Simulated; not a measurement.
# Mg2V2Bi: relaxing a made-up structure, part 2 of 2

This structure for Mg2V2Bi is made up. Its elements were placed in a known structure type with a cell scaled to their sizes. What cell does the guess relax to, and how far off was it?

DFT, PBEsol, plane-wave PAW, files of the set soft_1, scalar-relativistic, ferromagnetic start, cell and ions relaxed at zero pressure; PAW set soft_1 (the session's first sound run).

So far: The structure; Relaxation of the guess. The relaxed cell has a = 4.138, c = 12.138 Å (conventional setting).

### 3. Electronic structure of the relaxed cell

A second self-consistent run takes a narrower smearing and the mesh shown in its input; the bands follow along the standard path of the relaxed lattice.

This step: DFT, PBEsol, plane-wave PAW, files of the set soft_1, scalar-relativistic, no spin, bands and density of states at the relaxed cell; PAW set soft_1.

File input.yaml:

```yaml
crystal:
  lattice:
    - [-2.0691883046, 2.0691883046, 6.0687714001]
    - [2.0691883046, -2.0691883046, 6.0687714001]
    - [2.0691883046, 2.0691883046, -6.0687714001]
  atoms:
    - { symbol: Bi, position: [0.0, 0.0, 0.0] }
    - { symbol: V, position: [0.5715486689, 0.5715486689, 0.0] }
    - { symbol: V, position: [0.4284513311, 0.4284513311, 0.0] }
    - { symbol: Mg, position: [0.25, 0.75, 0.5] }
    - { symbol: Mg, position: [0.75, 0.25, 0.5] }
kpoints:
  mp_grid: { grid: [10, 10, 10] }
  band_path:
    path:
      - [[0.0, 0.0, 0.0], [-0.5, 0.5, 0.0], [-0.5, 0.5, -0.05812574], [-0.27906287, 0.27906287, -0.27906287], [0.0, 0.0, 0.0], [0.5, 0.5, -0.5], [0.27906287, 0.72093713, -0.72093713], [0.0, 0.5, -0.5], [-0.25, 0.75, -0.25], [0.05812574, 0.94187426, -0.5], [0.5, 0.5, -0.5]]
      - [[-0.5, 0.5, 0.0], [-0.25, 0.75, -0.25]]
    npoints: 7
scf:
  occupations: { method: fermi_dirac, width: 0.03 }
  n_extra_bands: 9
hamiltonian:
  xc: pbesol
  pseudopotentials: { kind: paw, paw: { folder: soft_1 }, xc_functional: pbe }
output:
  forces: true
  stress: true
  write_bands: true
  dos: { projected: true }
  write_density: true
  write_potential: true
  elf: true
  volumetric_format: npy
```

Command:

```sh
dft run input.yaml --threads 4 --pin off --max-ram 8192MiB --backend cpu --events-out ev --progress --plain --runs-dir out
```

Numbers of over 12 decimals in the logs are rounded to 6 here.

The program printed:

```text
[...]
Crystal: 5 atoms, lattice volume = 103.935 Å³
Basis set: ecut = 420 eV, 2033 PW (Γ), exchange–correlation on 96×96×96 points (8 copies of the dense FFT grid, shifted against one another)
Bands: 40, of which v1, the nominal top of the filled ones, is band 31 counted from 1 (30 counted from 0)
Symmetry: 16 space group operations
[...]
k-points: 102 of 1000
[...]
SCF iter   1: F=—  HF=-21842.932017 eV  |F-HF|=—  |Δ(HF+E_count)|=         —  Δρ=1.34e-1  dr2=3.77e1  ethr=3.10e-3  ⟨swp⟩=6.1  Hψ=17354  notcnv=0
[...]
SCF iter   9: F=-21836.669855 eV  HF=-21836.669855 eV  |F-HF|=2.19e-8  |Δ(HF+E_count)|=   1.78e-7  Δρ=5.37e-6  dr2=4.71e-8  ethr=1.64e-10  ⟨swp⟩=15.0  Hψ=30325  notcnv=0
SCF 1 converged in 9 iterations: F = -21836.669855 eV  dr2 = 4.71e-8
[...]
NSCF: frozen V_eff on 79 k-points
SCF converged after 9 iterations
Free energy (F): -21836.669855 eV
[...]
Internal energy: -21836.660742 eV  (E = F + TS)
E sigma→0 (E₀):  -21836.665298 eV
Entropy (-TS):   -0.009113 eV (-1.823 meV/atom)
Fermi energy:    10.393542 eV
[...]
--- Forces (eV/Å), atoms counted from 1 ---
  atom   1  Bi     0.00000000    -0.00000000     0.00000000
  atom   2  V      0.00000000    -0.00000000    -0.04511613
  atom   3  V     -0.00000000    -0.00000000     0.04511613
  atom   4  Mg     0.00000000     0.00000000     0.00000000
  atom   5  Mg    -0.00000000     0.00000000    -0.00000000
  max |Σ_I F_I| component: 1.73e-17 eV/Å
--- Stress (GPa, compression-positive) ---
        0.013165      -0.000000       0.000000
       -0.000000       0.013165       0.000000
        0.000000      -0.000000      -0.188478
  P = ⅓ Tr σ = -0.0540 GPa (-0.540 kbar)
--- Band table (eV; the first three rows and the last of 102) ---
  k-point 0: bands = [... 27 lower, 9.4823, 9.8468, 10.1363, 10.1363, 10.7455, 11.3228, 11.3228, 11.7650, ... 5 higher]
  k-point 1: bands = [... 27 lower, 8.6859, 9.6662, 10.3095, 10.3399, 10.6066, 10.7316, 11.5453, 11.7692, ... 5 higher]
  k-point 2: bands = [... 27 lower, 8.5039, 9.6195, 9.7473, 9.7745, 10.5605, 11.0163, 11.7097, 11.7756, ... 5 higher]
  k-point 101: bands = [... 27 lower, 9.6820, 9.6820, 9.7252, 9.8687, 10.0641, 10.9806, 11.7205, 12.8394, ... 5 higher]
```

The job ended after 8.3 s (4 threads of Intel Xeon 6975P-C (Granite Rapids), shared host; peak memory 0.83 GiB; 31 s of CPU time).

Reading the cycles: dr2 is the Hartree energy of the density residual (eV), the measure of convergence; HF is the Harris–Foulkes estimate of the energy, which meets the free energy F at convergence.

Numbers from this step:

```yaml
free_energy: -21836.6699 eV
energy_at_zero_smearing: -21836.6653 eV
smearing_term_ts: 0.009113 eV
fermi_energy: 10.39 eV
pressure: -0.05405 GPa
```

bands.tsv at the labelled points (eV, zero at the Fermi level; the bands that come nearest the Fermi level along the path):

```tsv
point	band 28	band 29	band 30	band 31	band 32	band 33	band 34	band 35
Γ	-0.91	-0.55	-0.26	-0.26	0.35	0.93	0.93	1.37
X	-1.93	-1.91	-1.14	-0.36	-0.07	0.38	0.43	1.71
Y	-2.05	-1.55	-0.91	-0.21	-0.07	0.39	0.44	1.73
S	-1.91	-1.36	-0.47	0.22	0.95	1.05	2.21	2.26
Γ	-0.91	-0.55	-0.26	-0.26	0.35	0.93	0.93	1.37
Z	-0.71	-0.71	-0.67	-0.52	-0.33	0.59	1.33	2.45
S1	-1.91	-1.36	-0.47	0.22	0.95	1.05	2.21	2.26
N	-2.00	-1.76	-0.40	0.49	0.97	1.04	1.73	2.16
P	-1.53	-1.41	-0.86	-0.74	-0.74	-0.07	0.46	1.71
Y1	-2.05	-1.55	-0.91	-0.21	-0.07	0.39	0.44	1.73
Z	-0.71	-0.71	-0.67	-0.52	-0.33	0.59	1.33	2.45
X	-1.93	-1.91	-1.14	-0.36	-0.07	0.38	0.43	1.71
P	-1.53	-1.41	-0.86	-0.74	-0.74	-0.07	0.46	1.71
```

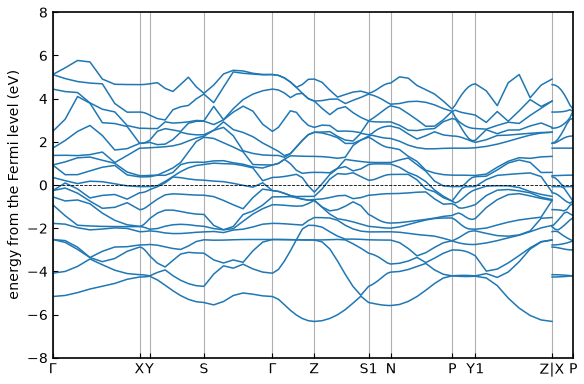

Bands along the path. 22 bands lie wholly below the window drawn.

States per cell as run, both spins, in windows of 1 eV, from dos.tsv (zero at the Fermi level):

```csv
from,to,total
-8,-7,0.00
-7,-6,0.06
-6,-5,1.28
-5,-4,1.58
-4,-3,2.72
-3,-2,4.19
-2,-1,3.73
-1,0,3.38
0,1,4.36
1,2,4.61
2,3,3.90
```

A further 44.0 states lie below the table's range.

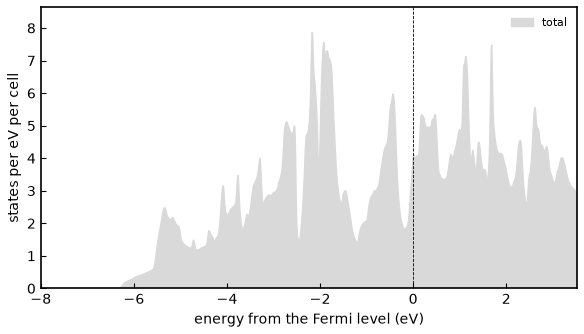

Total density of states, smoothed over about 0.04 eV.

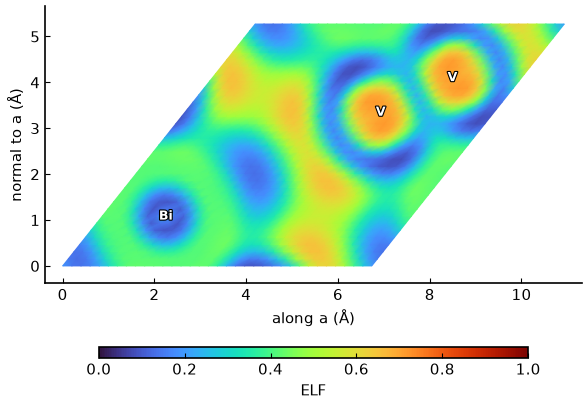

ELF in the ab plane of the cell as run, not the conventional one, at fractional z = 0.000, with atoms of Bi and V within 0.2 Å of it. It is the smooth field of the valence electrons, not physical close to the nuclei. The map starts off the cell's origin, so that atoms lie inside it.

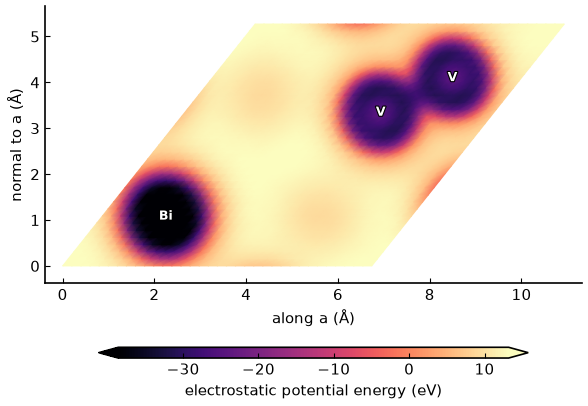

Electrostatic potential energy in the ab plane of the cell as run, not the conventional one, at fractional z = 0.000, with atoms of Bi and V within 0.2 Å of it. With pseudopotentials it is smooth inside the atoms' cores, unlike the true potential. The map starts off the cell's origin, so that atoms lie inside it.

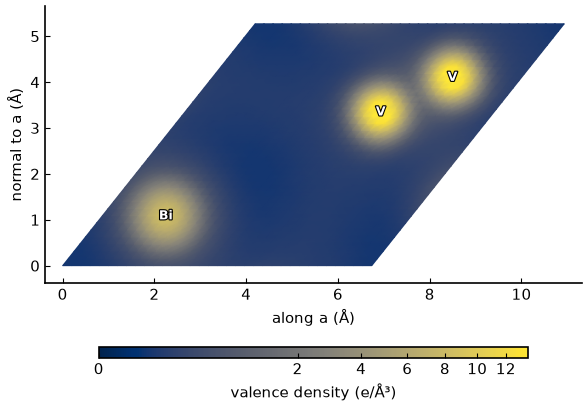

Valence density in the ab plane of the cell as run, not the conventional one, at fractional z = 0.000, with atoms of Bi and V within 0.2 Å of it. It is the smooth field of the valence electrons, not physical close to the nuclei. The map starts off the cell's origin, so that atoms lie inside it. The colour scale is stretched toward low values.

### 4. Outcome

```json
{
  "space group, relaxed": "I4/mmm",
  "conventional cell": "a = 4.138, b = 4.138, c = 12.138 Å; α = 90.0°, β = 90.0°, γ = 90.0°",
  "volume per atom": "20.79 Å³ (guess 18.13)",
  "total moment": "0.00 μB in the cell of 5 atoms"
}
```

Mg2V2Bi relaxes to I4/mmm with a = 4.138, b = 4.138 and c = 12.138 Å. The guessed volume was 13 % too small. The space group I4/mmm was held in the relaxation, so the end point is a stationary structure within it and may be a saddle against distortions or other arrangements. The moments died out from this one start and weren't seeded again at the relaxed cell. Bands cross the Fermi level, so it is a metal or semimetal at this level. The electron count is odd, which forces that without spin polarisation or a larger cell. On the 10×10×10 mesh with the narrower smearing (relaxed on 9×9×9) the largest force component is 0.045 eV/Å and the largest stress component is 0.188 GPa, against the relaxation's thresholds of 0.015 eV/Å and 0.05 GPa. The cutoff wasn't tested. A vector of the cell changed its length by 13 %, more than the volume shows. Spin-orbit coupling is left out, which can matter for elements this heavy. No dispersion term is used, so weakly bound directions may come out too long. Nothing here tests whether the compound is stable against decomposition.

[Logs are printed without paths, hosts, clocks, repeated set-up lines and the standing remarks that a program may print on its own settings, such as how far it seeks lower states.]

[Hosts, paths, dates, database ids (printed as entryN), source tags and the programs' standing remarks are cut or masked in the printed files.]
